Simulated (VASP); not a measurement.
# 2H-MoTe₂ monolayer: electron bands, by element

2H-MoTe₂ monolayer, with a = 3.497 Å in the plane. Computed with PBE in VASP (a plane-wave cutoff of 350 eV and 12 × 12 × 1 k-points). The size of the dots shows how much of each state lies on each element, as shares of the weight projected on atoms.

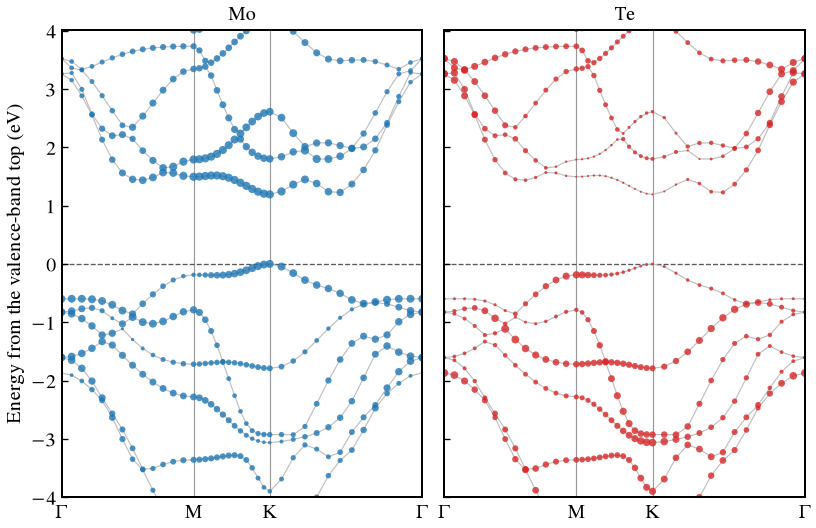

At the valence-band top, at K, 89 % of the weight lies on Mo and 11 % on Te. At the conduction-band bottom, at K, 94 % of the weight lies on Mo and 6 % on Te. Both band edges lie at K on this path. The gap is 1.19 eV and direct on this path, to within 0.01 eV. PBE as a rule gives too small a gap, so the measured one is probably larger. Spin–orbit coupling is left out.

Measured cost: 7.8 s on 4 MPI ranks of AMD EPYC 9R45 (Zen 5), shared host (VASP, SCF and bands, PBE+D3(BJ), Te2Mo, 3 atoms, k-mesh 12×12×1, cutoff 350 eV).
